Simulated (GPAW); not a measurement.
**SiNH₄S: property calculation**

System: SiNH₄S, multiplicity 2, SMILES N[SiH2][S].
Method: PBE/real-space grid, UKS, scalar-relativistic datasets (GPAW 26.7.0).

The geometry comes from this level: PBE0-D4/def2-TZVP.

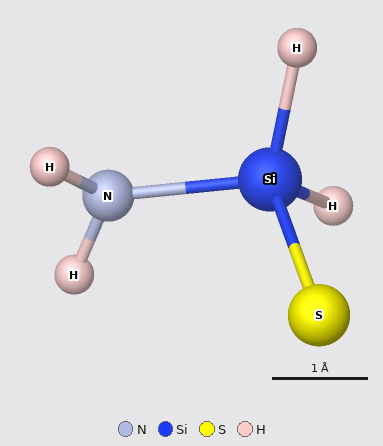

The input geometry (ball-and-stick view, seen at a tilt). Bond lengths as drawn: H–N 1.01 Å, H–Si 1.48 Å, N–Si 1.72 Å and S–Si 2.12 Å.

## Input (molecule_sp.py)
```python
import numpy as np
from ase import Atoms
from ase.units import Debye
from gpaw import GPAW

atoms = Atoms('NSiSHHHH',
    positions=[[ -0.745300,   0.024700,  -0.769600],
               [  0.651700,  -0.008000,   0.239500],
               [ -0.104200,  -0.184300,   2.215000],
               [ -1.342400,   0.837600,  -0.753400],
               [ -1.289700,  -0.817300,  -0.880200],
               [  1.406500,   1.253500,   0.044800],
               [  1.484600,  -1.174200,  -0.141800]])
atoms.center(vacuum=4.5)
atoms.set_initial_magnetic_moments([0.333333, 0.333333, 0.333333, 0.0, 0.0, 0.0, 0.0])

calc = GPAW(mode='fd',
            symmetry='off',
            maxiter=150,
            xc='PBE',
            occupations={'name': 'fermi-dirac', 'width': 0.0, 'fixmagmom': True},
            h=0.18,
            txt='-')
atoms.calc = calc

energy = atoms.get_potential_energy()
print(f'Energy: {energy:.5f} eV')
forces = atoms.get_forces()
print('Forces (eV/Ang)')
for symbol, f in zip(atoms.symbols, forces):
    print(f'{symbol:2} {f[0]:9.4f} {f[1]:9.4f} {f[2]:9.4f}')
dipole = atoms.get_dipole_moment() / Debye
print(f'Dipole: {np.linalg.norm(dipole):.3f} D')
print('Moments:', atoms.get_magnetic_moments().round(3))
```

Hardware: 1 thread of Arm Neoverse V1, 24 GiB of memory available, shared host.

Launched with:
```bash
python molecule_sp.py > molecule_sp.log
```

## Output
```
__  _  _
 | _ |_)|_||  |
 |__||  | ||/\| - 26.7.0

units:  Angstrom and eV
cores:  1
OpenMP: False

Versions:
  Python: 3.12.14
  ASE:    3.29.0
  Numpy:  2.5.5
  Scipy:  1.18.1
  Libxc:  7.0.0

        _gpaw.cpython-312-aarch64-linux-gnu.so

Input parameters:
  mode=FD(),
  h=0.18,
  maxiter=150,
  occupations=Occupations(name='fermi-dirac', width=0.0, fixmagmom=True),
  symmetry=Symmetry(point_group=False, time_reversal=False),
  xc=XC(name='PBE')

Diagonalizing LCAO Hamiltonian
Converting LCAO to fd mode
        .----------------------------.
       /|                            |
      / |                            |
     /  |                            |
    /   |                            |
   /    |                            |
  /     |                            |
 *      |                            |
 |      |                            |
 |      |         S                  |
 |      |                            |
 |      |              H             |
 |      |       H   Si               |
 |      |      H N    H              |
 |      |                            |
 |      .----------------------------.
 |     /                            /
 |    /                            /
 |   /                            /
 |  /                            /
 | /                            /
 |/                            /
 *----------------------------*

Atoms  # Å, Bohr magnetons
|   | symbol |        x |        y |        z |    initial magnetic moments |
|---|--------|----------|----------|----------|-----------------------------|
| 0 |      N | 5.097100 | 5.698900 | 4.610600 | ( 0.0000,  0.0000,  0.3333) |
| 1 |     Si | 6.494100 | 5.666200 | 5.619700 | ( 0.0000,  0.0000,  0.3333) |
| 2 |      S | 5.738200 | 5.489900 | 7.595200 | ( 0.0000,  0.0000,  0.3333) |
| 3 |      H | 4.500000 | 6.511800 | 4.626800 | ( 0.0000,  0.0000,  0.0000) |
| 4 |      H | 4.552700 | 4.856900 | 4.500000 | ( 0.0000,  0.0000,  0.0000) |
| 5 |      H | 7.248900 | 6.927700 | 5.425000 | ( 0.0000,  0.0000,  0.0000) |
| 6 |      H | 7.327000 | 4.500000 | 5.238400 | ( 0.0000,  0.0000,  0.0000) |

Unit cell  # Å
| periodic |         x |         y |         z |   lengths |    angles |
|----------|-----------|-----------|-----------|-----------|-----------|
|       no | 11.827000 |  0.000000 |  0.000000 | 11.827000 | 90.000000 |
|       no |  0.000000 | 11.427700 |  0.000000 | 11.427700 | 90.000000 |
|       no |  0.000000 |  0.000000 | 12.095200 | 12.095200 | 90.000000 |

Number of symmetries: 1
Symmetry operations  # r_c * U_cc + t_c -> r_c
|   | kind |            matrix            |
|---|------|------------------------------|
| 0 |  E   |  1, 0, 0,  0, 1, 0,  0, 0, 1 |

BZ-sampling:
  Number of BZ points: 1
  Number of IBZ points: 1

  Monkhorst-Pack size: [1, 1, 1]
  Monkhorst-Pack shift: [0, 0, 0]

K-points  # in reciprocal-cell coordinates
|   |                                coordinates |     weight |
|---|--------------------------------------------|------------|
| 0 | (  0.00000000,   0.00000000,   0.00000000) | 1.00000000 |

Uniform wave function grid shape: (np.int64(63), np.int64(63), np.int64(67))
Spin-components: 2 (collinear spins)
Bands:           16
Projectors:      27
Spin-degeneracy: 1
Datatype:        float64

  Storage: CPU
  Wave functions: 68_076_288 bytes (68_076_288 per core)

Parallelization:
  kpt:    1
  domain: 1
  band:   1

Density:
  Valence electrons: 19.0
  Components: 2
  Grid points: [64 64 68]
  Charge: 0.0  # |e|

Potential:
  Grid points: [64 64 68]

species:
  N:
    name:    Nitrogen
    Z:       7.0
    valence: 5
    core:    2
    charge:  0.0  # [|e|]
    file:    N.PBE.gz
    compensation charges:
      type: gauss
      rc: 0.18  # [Å]
      lmax: 2
    cutoffs:
      filter: 1.11  # [Å]
      core: 0.96  # [Å]
    projectors
    | kind |    occ | energy [eV] | rcut [Å] |
    |------|--------|-------------|----------|
    |   2s |  2.000 |     -18.583 |    0.603 |
    |   2p |  3.000 |      -7.089 |    0.529 |
    |    s |        |       8.629 |    0.603 |
    |    p |        |      20.123 |    0.529 |
    |    d |        |       0.000 |    0.577 |

    Using partial waves for N as LCAO basis

  Si:
    name:    Silicon
    Z:       14.0
    valence: 4
    core:    10
    charge:  0.0  # [|e|]
    file:    Si.PBE.gz
    compensation charges:
      type: gauss
      rc: 0.33  # [Å]
      lmax: 2
    cutoffs:
      filter: 1.86  # [Å]
      core: 2.06  # [Å]
    projectors
    | kind |    occ | energy [eV] | rcut [Å] |
    |------|--------|-------------|----------|
    |   3s |  2.000 |     -10.812 |    1.058 |
    |   3p |  2.000 |      -4.081 |    1.058 |
    |    s |        |      16.399 |    1.058 |
    |    p |        |      23.130 |    1.058 |
    |    d |        |       0.000 |    1.058 |

    Using partial waves for Si as LCAO basis

  S:
    name:    Sulfur
    Z:       16.0
    valence: 6
    core:    10
    charge:  0.0  # [|e|]
    file:    S.PBE.gz
    compensation charges:
      type: gauss
      rc: 0.24  # [Å]
      lmax: 2
    cutoffs:
      filter: 1.77  # [Å]
      core: 1.66  # [Å]
    projectors
    | kind |    occ | energy [eV] | rcut [Å] |
    |------|--------|-------------|----------|
    |   3s |  2.000 |     -17.254 |    0.974 |
    |   3p |  4.000 |      -7.008 |    0.979 |
    |    s |        |       9.957 |    0.974 |
    |    p |        |      20.203 |    0.979 |
    |    d |        |       0.000 |    0.900 |

    Using partial waves for S as LCAO basis

  H:
    name:    Hydrogen
    Z:       1.0
    valence: 1
    core:    0
    charge:  0.0  # [|e|]
    file:    H.PBE.gz
    compensation charges:
      type: gauss
      rc: 0.15  # [Å]
      lmax: 2
    cutoffs:
      filter: 0.85  # [Å]
      core: 0.53  # [Å]
    projectors
    | kind |    occ | energy [eV] | rcut [Å] |
    |------|--------|-------------|----------|
    |   1s |  1.000 |      -6.494 |    0.476 |
    |    s |        |      20.717 |    0.476 |
    |    p |        |       0.000 |    0.476 |

    Using partial waves for H as LCAO basis

Reference energy: -20275.646301  # eV

eigensolver:
  PPCG
  Converge bands: occupied
  niter=2

density mixing:
  MSR1-Mixer
  Pratt-step length: 0.05
  Maximum mixing coefficient: 0.75
  Old densities: 10
  SVD Regularization: 0.005
  Good broyden scale: 1.0
  Trust region scale: 1.0
  Backstep threshold: 4.0
  History deletion threshold: 6.0
  Fourier metric: weight=20.0, sigma=0.015

occupation numbers:
  Fixed magnetic moment: 1.000
  # Zero width

FastPoissonSolver using
    Stencil: 6*3+1=19 point O(h^6) finite-difference Laplacian
    FFT axes: []
    FST axes: [np.int64(0), np.int64(1), np.int64(2)]

xc functional:
  name: PBE with 2 nearest neighbor stencil
interpolation: tri-quintic # 5. degree polynomial

Initialization done in: 18.945 s

convergence criteria:
- Maximum [total energy] change in last 3 cyles: 0.0005 eV / valence electron
- Maximum integral of absolute [dens]ity change: 0.0001 electrons / valence electron
- Maximum integral of absolute [eigenst]ate change: 4e-08 eV^2 / valence electron
maximum number of iterations: 150

SCF iterations
|iter     |     time |      energy | eigst |  dens |  magmom |
|---------|----------|-------------|-------|-------|---------|
|iter:   1| 00:00:25 |  -34.494597 | +1.12 |       |  +0.9966|
|iter:   2| 00:00:28 |  -33.843563 | -0.01 | -0.52 |  +0.9968|
|iter:   3| 00:00:31 |  -32.199755 | +0.40 | -0.55 |  +0.9989|
|iter:   4| 00:00:34 |  -32.111230 | +0.74 | -0.75 |  +0.9991|
|iter:   5| 00:00:37 |  -31.562867 | -0.16 | -0.91 |  +0.9996|
|iter:   6| 00:00:40 |  -31.534653 | -0.88 | -0.97 |  +0.9996|
|iter:   7| 00:00:42 |  -31.578350 | -0.87 | -1.05 |  +0.9998|
|iter:   8| 00:00:45 |  -31.618332 | -1.01 | -1.41 |  +1.0000|
|iter:   9| 00:00:48 |  -31.636389 | -1.56 | -1.71 |  +1.0000|
|iter:  10| 00:00:51 |  -31.638801 | -1.70 | -2.14 |  +1.0000|
|iter:  11| 00:00:54 |  -31.638872c| -3.00 | -2.59 |  +1.0000|
|iter:  12| 00:00:57 |  -31.638941c| -3.44 | -2.76 |  +1.0000|
|iter:  13| 00:01:00 |  -31.638951c| -4.28 | -3.08 |  +1.0000|
|iter:  14| 00:01:03 |  -31.638972c| -4.27 | -3.20 |  +1.0000|
|iter:  15| 00:01:06 |  -31.638981c| -4.26 | -3.32 |  +1.0000|
|iter:  16| 00:01:09 |  -31.638987c| -4.54 | -3.58 |  +1.0000|
|iter:  17| 00:01:12 |  -31.638988c| -4.40 | -3.92 |  +1.0000|
|iter:  18| 00:01:15 |  -31.638989c| -5.92 | -4.39c|  +1.0000|
|iter:  19| 00:01:18 |  -31.638989c| -6.81 | -4.84c|  +1.0000|
|iter:  20| 00:01:20 |  -31.638989c| -7.48c| -5.13c|  +1.0000|

Converged in 20 steps
SCF loop duration: 61.136 s (3.057 s/step)
Energy contributions relative to reference atoms: (reference = -20275.646301)

Energy contributions:
  Kinetic:          35.892449
  Coulomb:         -38.230701
  Zero:              0.549169
  External:          0.000000
  Xc:              -29.849905
  Entropy:           0.000000
  Spinorbit:         0.000000
  ----------------------------
  Free energy:     -31.638989
  Extrapolated:    -31.638989

dipole moment: (-0.210477, 0.025922, -0.422288)  # |e|*Ang

Total magnetic moment: (0.000000, 0.000000, 0.999999)

Local magnetic moments
|        x |        y |         z |
|----------|----------|-----------|
| 0.000000 | 0.000000 |  0.070422 |  # N    0
| 0.000000 | 0.000000 | -0.007111 |  # Si   1
| 0.000000 | 0.000000 |  0.412336 |  # S    2
| 0.000000 | 0.000000 | -0.001018 |  # H    3
| 0.000000 | 0.000000 | -0.001016 |  # H    4
| 0.000000 | 0.000000 | -0.000464 |  # H    5
| 0.000000 | 0.000000 | -0.000464 |  # H    6

Fermi levels: -6.041, -5.363
Eigenvalues  # (at kpt = [0.000, 0.000, 0.000])
| band index |      eig [eV] | occ [0-1] |      eig [eV] | occ [0-1] |
|------------|---------------|-----------|---------------|-----------|
|          0 |       -22.046 |     1.000 |       -21.848 |     1.000 |
|          1 |       -17.472 |     1.000 |       -16.784 |     1.000 |
|          2 |       -13.312 |     1.000 |       -13.183 |     1.000 |
|          3 |       -12.926 |     1.000 |       -12.865 |     1.000 |
|          4 |       -10.168 |     1.000 |       -10.071 |     1.000 |
|          5 |        -8.798 |     1.000 |        -8.627 |     1.000 |
|          6 |        -8.639 |     1.000 |        -8.432 |     1.000 |
|          7 |        -7.257 |     1.000 |        -6.732 |     1.000 |
|          8 |        -6.643 |     1.000 |        -5.784 |     1.000 |
|          9 |        -6.041 |     1.000 |        -5.363 |     0.000 |
|         10 |        -0.952 |     0.000 |        -0.867 |     0.000 |
|         11 |        -0.337 |     0.000 |        -0.204 |     0.000 |
|         12 |         0.019 |     0.000 |         0.097 |     0.000 |
|         13 |         0.341 |     0.000 |         0.364 |     0.000 |
|         14 |         0.354 |     0.000 |         0.416 |     0.000 |
|         15 |         0.820 |     0.000 |         0.861 |     0.000 |

Gap: 0.603 eV
Transition (v -> c):
  (s=0, k=0, n=8, [0.00, 0.00, 0.00]) -> (s=0, k=0, n=9, [0.00, 0.00, 0.00])
No difference between direct/indirect transitions
vacuum-level: 0.000  # V
Energy: -31.63899 eV

Forces  # eV/Ang
|        x |        y |        z |
|----------|----------|----------|
| -0.07984 |  0.01204 | -0.29733 |  # N    0
|  0.53166 | -0.02445 |  0.54508 |  # Si   1
| -0.06826 | -0.00192 |  0.02863 |  # S    2
| -0.25247 |  0.29895 | -0.00793 |  # H    3
| -0.22658 | -0.30916 | -0.05655 |  # H    4
|  0.07679 |  0.16369 | -0.09238 |  # H    5
|  0.08537 | -0.13877 | -0.11534 |  # H    6

Force computation time: 0.136  # s
Forces (eV/Ang)
N    -0.0798    0.0120   -0.2973
Si    0.5317   -0.0244    0.5451
S    -0.0683   -0.0019    0.0286
H    -0.2525    0.2989   -0.0079
H    -0.2266   -0.3092   -0.0565
H     0.0768    0.1637   -0.0924
H     0.0854   -0.1388   -0.1153
Dipole: 2.270 D
Moments: [ 0.07  -0.007  0.412 -0.001 -0.001 -0.    -0.   ]
```

## Key numbers

```tsv
quantity	value
outcome	converged
energy relative to the program's reference atoms	−31.6390 eV
largest force	0.762 eV/Å
dipole moment	2.27 D
wall time	81 s
peak memory	0.94 GiB
```
